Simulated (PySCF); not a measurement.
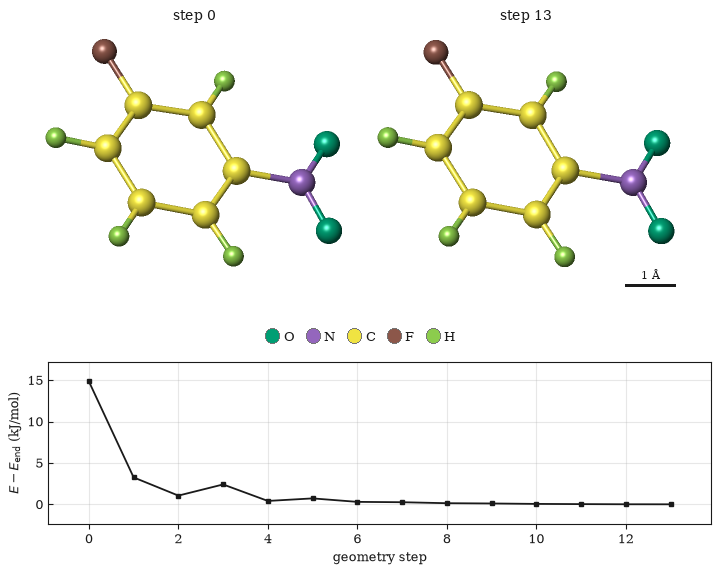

First and last geometry of a relaxation of C₆H₄FNO₂, with the history of the run. A ball-and-stick model, seen at a tilt.

The start comes from GFN2-xTB. Its atoms were then displaced at random by about 0.01 Å.

These are results of PBE0-D3(BJ)/def2-TZVP geometry optimisation, gas phase in PySCF 2.14.0, density-fitted response routines, not measurements. 

> Read the history and describe the run.

It converged. Over 13 geometry steps the energy falls by 14.8 kJ/mol. A C atom moves most after the best rigid fit: 0.049 Å. By element the largest moves are C 0.049 Å, O 0.030 Å, H 0.024 Å, F 0.021 Å, N 0.012 Å. Among the contacts that change: C–N 1.408 → 1.469 Å, C–H 1.114 → 1.083 Å, C–C 1.409 → 1.383 Å, C–F 1.355 → 1.334 Å. Bond angles that change, for instance: C–C–C 119.2° → 122.8°.

```
step  E − E(0), kJ/mol
   0              0.00
   1            -11.59
   2            -13.79
   3            -12.44
   4            -14.44
   5            -14.13
   6            -14.55
   7            -14.59
   8            -14.71
   9            -14.74
  10            -14.79
  11            -14.82
  12            -14.84
  13            -14.84
```

Timing: the PBE0-D3(BJ)/def2-TZVP geometry optimisation behind this (14 atoms in its input) took 12 min of wall time on 2 threads of Intel Xeon at 2.7 GHz, with a peak memory of 2.5 GiB. The host was shared with other jobs.
